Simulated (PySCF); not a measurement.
# Ways to converge the SCF of KCl, part 2 of 2

PySCF 2.14.0; each run moves one setting of the base script, with the edits that it forces. Earlier steps stand in the parts before.

**6. Cycle limit 8**

Variant 4 changes cycle limit: 50 → 8.

File input.py:

```python
from pyscf import gto, scf, cc

mol = gto.M(
    atom='K 0 0 0; Cl 0 0 2.575',
    basis='6-31g*',
    charge=0,
    spin=0,
    symmetry=True,
    verbose=4,
)
mf = scf.RHF(mol)
mf.max_cycle = 8
mf.kernel()
mycc = cc.CCSD(mf, frozen=10)
mycc.kernel()
mycc.ccsd_t()
mf.dip_moment()
print('orbital energies (hartree):', mf.mo_energy[..., max(0, mol.nelec[1]-3):mol.nelec[0]+3].round(4))
```

On the command line:

```console
$ OMP_NUM_THREADS=1 python input.py
```

Output (excerpt; [...] marks lines left out):

```text
[lines on the frontier levels of each cycle are left out]
[... 41 set-up lines left out, the same as in an earlier log ...]
SCF max_cycles = 8
[... 6 set-up lines left out, the same as in an earlier log ...]
init E= -1058.42154442415
cycle= 1 E= -1058.63973009968  delta_E= -0.218  |g|= 0.307  |ddm|= 0.93
cycle= 2 E= -1058.67079986317  delta_E= -0.0311  |g|= 0.11  |ddm|= 0.652
cycle= 3 E= -1058.67425109611  delta_E= -0.00345  |g|= 0.0066  |ddm|= 0.16
cycle= 4 E= -1058.67428051129  delta_E= -2.94e-05  |g|= 0.0013  |ddm|= 0.0169
cycle= 5 E= -1058.67428209406  delta_E= -1.58e-06  |g|= 0.000253  |ddm|= 0.00452
cycle= 6 E= -1058.67428216147  delta_E= -6.74e-08  |g|= 6.19e-05  |ddm|= 0.00101
cycle= 7 E= -1058.67428216527  delta_E= -3.8e-09  |g|= 1.08e-05  |ddm|= 0.000282
cycle= 8 E= -1058.67428216537  delta_E= -1.01e-10  |g|= 1.51e-06  |ddm|= 4.65e-05
Extra cycle  E= -1058.67428216537  delta_E= -1.82e-12  |g|= 6.34e-07  |ddm|= 3.79e-06
converged SCF energy = -1058.67428216537

******** <class 'pyscf.cc.ccsd.CCSD'> ********
CC2 = 0
CCSD nocc = 8, nmo = 30
frozen orbitals 10
max_cycle = 50
direct = 0
conv_tol = 1e-07
conv_tol_normt = 1e-05
diis_space = 6
diis_start_cycle = 0
diis_start_energy_diff = 1e+09
Init t2, MP2 energy = -1058.81417604274  E_corr(MP2) -0.139893877372948
Init E_corr(CCSD) = -0.139893877373291
cycle = 1  E_corr(CCSD) = -0.150829856060703  dE = -0.0109359787  norm(t1,t2) = 0.0254067
cycle = 2  E_corr(CCSD) = -0.152802475912832  dE = -0.00197261985  norm(t1,t2) = 0.0073543
cycle = 3  E_corr(CCSD) = -0.153307206490181  dE = -0.000504730577  norm(t1,t2) = 0.00409827
cycle = 4  E_corr(CCSD) = -0.153578329783825  dE = -0.000271123294  norm(t1,t2) = 0.00184212
cycle = 5  E_corr(CCSD) = -0.1535362795784  dE = 4.20502054e-05  norm(t1,t2) = 0.000707919
cycle = 6  E_corr(CCSD) = -0.153521224097782  dE = 1.50554806e-05  norm(t1,t2) = 0.000309502
cycle = 7  E_corr(CCSD) = -0.153522260358174  dE = -1.03626039e-06  norm(t1,t2) = 8.9472e-05
cycle = 8  E_corr(CCSD) = -0.153522125303447  dE = 1.35054726e-07  norm(t1,t2) = 3.62333e-05
cycle = 9  E_corr(CCSD) = -0.153522830114632  dE = -7.04811184e-07  norm(t1,t2) = 1.64108e-05
cycle = 10  E_corr(CCSD) = -0.153523039821951  dE = -2.09707319e-07  norm(t1,t2) = 5.16957e-06
cycle = 11  E_corr(CCSD) = -0.1535231102823  dE = -7.04603498e-08  norm(t1,t2) = 1.97974e-06
CCSD converged
E(CCSD) = -1058.827805275654  E_corr = -0.1535231102823005
CCSD(T) correction = -0.00248106583637858
Dipole moment(X, Y, Z, Debye):  0.00000,  0.00000, -10.70311
orbital energies (hartree): [-0.3381 -0.3312 -0.3312 -0.0114  0.0283  0.0283]
```

Wall time 2 s (1 thread of Intel Xeon Platinum 8259CL at 2.50GHz, shared host).

Result: E(SCF) = -1058.674282 Eh (no change), 8 cycles, E(CCSD) − E(SCF) = -0.15352 Eh, (T) = -0.00248 Eh, μ = 10.70 D (of the SCF density).

**7. Convergence threshold 0.001 hartree**

Variant 5 changes convergence threshold: default → 0.001 hartree.

File input.py:

```python
from pyscf import gto, scf, cc

mol = gto.M(
    atom='K 0 0 0; Cl 0 0 2.575',
    basis='6-31g*',
    charge=0,
    spin=0,
    symmetry=True,
    verbose=4,
)
mf = scf.RHF(mol)
mf.conv_tol = 0.001
mf.kernel()
mycc = cc.CCSD(mf, frozen=10)
mycc.kernel()
mycc.ccsd_t()
mf.dip_moment()
print('orbital energies (hartree):', mf.mo_energy[..., max(0, mol.nelec[1]-3):mol.nelec[0]+3].round(4))
```

On the command line:

```console
$ OMP_NUM_THREADS=1 python input.py
```

Output (excerpt; [...] marks lines left out):

```text
[... 39 set-up lines left out, the same as in an earlier log ...]
SCF conv_tol = 0.001
[... 6 set-up lines left out, the same as in an earlier log ...]
Set gradient conv threshold to 0.0316228
[... 1 set-up line left out, the same as in an earlier log ...]
init E= -1058.42154442415
cycle= 1 E= -1058.63973009968  delta_E= -0.218  |g|= 0.307  |ddm|= 0.93
cycle= 2 E= -1058.67079986317  delta_E= -0.0311  |g|= 0.11  |ddm|= 0.652
cycle= 3 E= -1058.67425109611  delta_E= -0.00345  |g|= 0.0066  |ddm|= 0.16
cycle= 4 E= -1058.67428051129  delta_E= -2.94e-05  |g|= 0.0013  |ddm|= 0.0169
Extra cycle  E= -1058.67428194794  delta_E= -1.44e-06  |g|= 0.000445  |ddm|= 0.00357
converged SCF energy = -1058.67428194794

******** <class 'pyscf.cc.ccsd.CCSD'> ********
CC2 = 0
CCSD nocc = 8, nmo = 30
frozen orbitals 10
max_cycle = 50
direct = 0
conv_tol = 1e-07
conv_tol_normt = 1e-05
diis_space = 6
diis_start_cycle = 0
diis_start_energy_diff = 1e+09
Init t2, MP2 energy = -1058.81417784685  E_corr(MP2) -0.139895898904135
Init E_corr(CCSD) = -0.139896035474725
cycle = 1  E_corr(CCSD) = -0.150830461302979  dE = -0.0109344258  norm(t1,t2) = 0.0254099
cycle = 2  E_corr(CCSD) = -0.152803321221161  dE = -0.00197285992  norm(t1,t2) = 0.00735116
cycle = 3  E_corr(CCSD) = -0.153305281508222  dE = -0.000501960287  norm(t1,t2) = 0.0040948
cycle = 4  E_corr(CCSD) = -0.153578225872096  dE = -0.000272944364  norm(t1,t2) = 0.00184322
cycle = 5  E_corr(CCSD) = -0.153536439774262  dE = 4.17860978e-05  norm(t1,t2) = 0.000705252
cycle = 6  E_corr(CCSD) = -0.153521370946368  dE = 1.50688279e-05  norm(t1,t2) = 0.000309234
cycle = 7  E_corr(CCSD) = -0.153522386615553  dE = -1.01566918e-06  norm(t1,t2) = 8.92858e-05
cycle = 8  E_corr(CCSD) = -0.153522253231016  dE = 1.33384537e-07  norm(t1,t2) = 3.62361e-05
cycle = 9  E_corr(CCSD) = -0.153522956958768  dE = -7.03727752e-07  norm(t1,t2) = 1.64752e-05
cycle = 10  E_corr(CCSD) = -0.153523167136533  dE = -2.10177765e-07  norm(t1,t2) = 5.16999e-06
cycle = 11  E_corr(CCSD) = -0.153523238158325  dE = -7.10217916e-08  norm(t1,t2) = 1.98726e-06
CCSD converged
E(CCSD) = -1058.827805186102  E_corr = -0.1535232381583251
CCSD(T) correction = -0.00248123229913365
Dipole moment(X, Y, Z, Debye):  0.00000,  0.00000, -10.70472
orbital energies (hartree): [-0.338  -0.3313 -0.3313 -0.0114  0.0282  0.0282]
```

Run time: 1.8 s. Hardware: 1 thread of Intel Xeon Platinum 8259CL at 2.50GHz, shared host.

Result: E(SCF) = -1058.674282 Eh (no change), 4 cycles, E(CCSD) − E(SCF) = -0.15352 Eh, (T) = -0.00248 Eh, μ = 10.70 D (of the SCF density).

**8. Point-group symmetry off**

Variant 6 changes point-group symmetry: on → off.

File input.py:

```python
from pyscf import gto, scf, cc

mol = gto.M(
    atom='K 0 0 0; Cl 0 0 2.575',
    basis='6-31g*',
    charge=0,
    spin=0,
    verbose=4,
)
mf = scf.RHF(mol)
mf.kernel()
mycc = cc.CCSD(mf, frozen=10)
mycc.kernel()
mycc.ccsd_t()
mf.dip_moment()
print('orbital energies (hartree):', mf.mo_energy[..., max(0, mol.nelec[1]-3):mol.nelec[0]+3].round(4))
```

On the command line:

```console
$ OMP_NUM_THREADS=1 python input.py
```

Output (excerpt; [...] marks lines left out):

```text
[lines on the frontier levels of each cycle are left out]
[... 7 set-up lines left out, the same as in an earlier log ...]
[INPUT] symmetry False subgroup None
[... 12 set-up lines left out, the same as in an earlier log ...]
******** <class 'pyscf.scf.hf.RHF'> ********
method = RHF
[... 14 set-up lines left out, the same as in an earlier log ...]
init E= -1058.42154442415
cycle= 1 E= -1058.63973009968  delta_E= -0.218  |g|= 0.307  |ddm|= 0.93
cycle= 2 E= -1058.67079986317  delta_E= -0.0311  |g|= 0.11  |ddm|= 0.652
cycle= 3 E= -1058.67425109611  delta_E= -0.00345  |g|= 0.0066  |ddm|= 0.16
cycle= 4 E= -1058.67428051129  delta_E= -2.94e-05  |g|= 0.0013  |ddm|= 0.0169
cycle= 5 E= -1058.67428209406  delta_E= -1.58e-06  |g|= 0.000253  |ddm|= 0.00452
cycle= 6 E= -1058.67428216147  delta_E= -6.74e-08  |g|= 6.19e-05  |ddm|= 0.00101
cycle= 7 E= -1058.67428216527  delta_E= -3.8e-09  |g|= 1.08e-05  |ddm|= 0.000282
cycle= 8 E= -1058.67428216537  delta_E= -1.03e-10  |g|= 1.51e-06  |ddm|= 4.65e-05
Extra cycle  E= -1058.67428216537  delta_E= -1.82e-12  |g|= 6.34e-07  |ddm|= 3.79e-06
converged SCF energy = -1058.67428216537

******** <class 'pyscf.cc.ccsd.CCSD'> ********
CC2 = 0
CCSD nocc = 8, nmo = 30
frozen orbitals 10
max_cycle = 50
direct = 0
conv_tol = 1e-07
conv_tol_normt = 1e-05
diis_space = 6
diis_start_cycle = 0
diis_start_energy_diff = 1e+09
Init t2, MP2 energy = -1058.81417604275  E_corr(MP2) -0.139893877372948
Init E_corr(CCSD) = -0.139893877373291
cycle = 1  E_corr(CCSD) = -0.150829856060702  dE = -0.0109359787  norm(t1,t2) = 0.0253837
cycle = 2  E_corr(CCSD) = -0.152802475912831  dE = -0.00197261985  norm(t1,t2) = 0.00734794
cycle = 3  E_corr(CCSD) = -0.153306984876349  dE = -0.000504508964  norm(t1,t2) = 0.00409696
cycle = 4  E_corr(CCSD) = -0.153578460797244  dE = -0.000271475921  norm(t1,t2) = 0.00184212
cycle = 5  E_corr(CCSD) = -0.153536328548601  dE = 4.21322486e-05  norm(t1,t2) = 0.000707523
cycle = 6  E_corr(CCSD) = -0.153521242723848  dE = 1.50858248e-05  norm(t1,t2) = 0.000309361
cycle = 7  E_corr(CCSD) = -0.153522258602749  dE = -1.0158789e-06  norm(t1,t2) = 8.94608e-05
cycle = 8  E_corr(CCSD) = -0.153522120555362  dE = 1.38047387e-07  norm(t1,t2) = 3.62277e-05
cycle = 9  E_corr(CCSD) = -0.153522827940171  dE = -7.07384809e-07  norm(t1,t2) = 1.64024e-05
cycle = 10  E_corr(CCSD) = -0.15352303935293  dE = -2.11412759e-07  norm(t1,t2) = 5.16568e-06
cycle = 11  E_corr(CCSD) = -0.15352311037373  dE = -7.10207998e-08  norm(t1,t2) = 1.97907e-06
CCSD converged
E(CCSD) = -1058.827805275746  E_corr = -0.15352311037373
CCSD(T) correction = -0.00248106585532312
Dipole moment(X, Y, Z, Debye): -0.00000,  0.00000, -10.70311
orbital energies (hartree): [-0.3381 -0.3312 -0.3312 -0.0114  0.0283  0.0283]
```

Wall time 1.8 s (1 thread of Intel Xeon Platinum 8259CL at 2.50GHz, shared host).

This run: E(SCF) = -1058.674282 Eh (no change), 8 cycles, E(CCSD) − E(SCF) = -0.15352 Eh, (T) = -0.00248 Eh, μ = 10.70 D (of the SCF density).

**9. Comparison**

This closing draws on all 2 parts.

```tsv
run	E(SCF) (hartree)	from base (eV)	cycles	gap (eV)	SCF dipole (D)	after the SCF
base	-1058.674282	0	8	8.70	10.70	CCSD(T) correlation -4.245 eV, core frozen
initial guess 1e	-1058.674282	0.0000	11	8.70	10.70	CCSD(T) correlation -4.245 eV, core frozen
DIIS space 20	-1058.674282	0.0000	8	8.70	10.70	CCSD(T) correlation -4.245 eV, core frozen
convergence threshold 1e-16 hartree	-1058.674282	0.0000	19	8.70	10.70	CCSD(T) correlation -4.245 eV, core frozen
cycle limit 8	-1058.674282	0.0000	8	8.70	10.70	CCSD(T) correlation -4.245 eV, core frozen
convergence threshold 0.001 hartree	-1058.674282	0.0000	4	8.70	10.70	CCSD(T) correlation -4.245 eV, core frozen
point-group symmetry off	-1058.674282	0.0000	8	8.70	10.70	CCSD(T) correlation -4.245 eV, core frozen
```

Wall time on 1 thread of Intel Xeon Platinum 8259CL at 2.50GHz, shared host, start-up included: base 2.1 s; initial guess 1e 1.9 s; DIIS space 20 1.8 s; convergence threshold 1e-16 hartree 2.6 s; cycle limit 8 2 s; convergence threshold 0.001 hartree 1.8 s; point-group symmetry off 1.8 s.

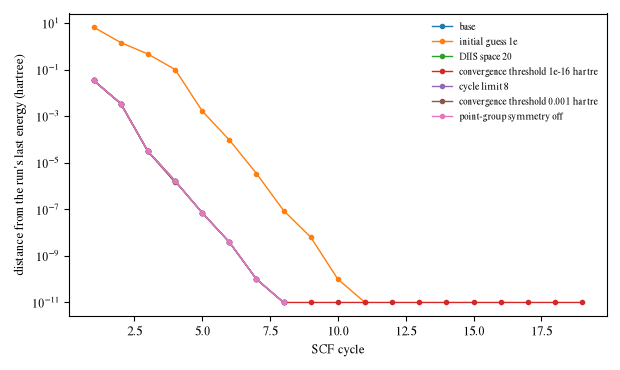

How each run approaches its own final energy.

What this shows: With initial guess 1e or DIIS space 20 or convergence threshold 1e-16 hartree or cycle limit 8 or convergence threshold 0.001 hartree or point-group symmetry off the SCF ends at the base energy. The base needs 8 cycles and the run with initial guess 1e needs 11. The cycles with DIIS space 20 repeat those of the base digit for digit, so the setting never acted.
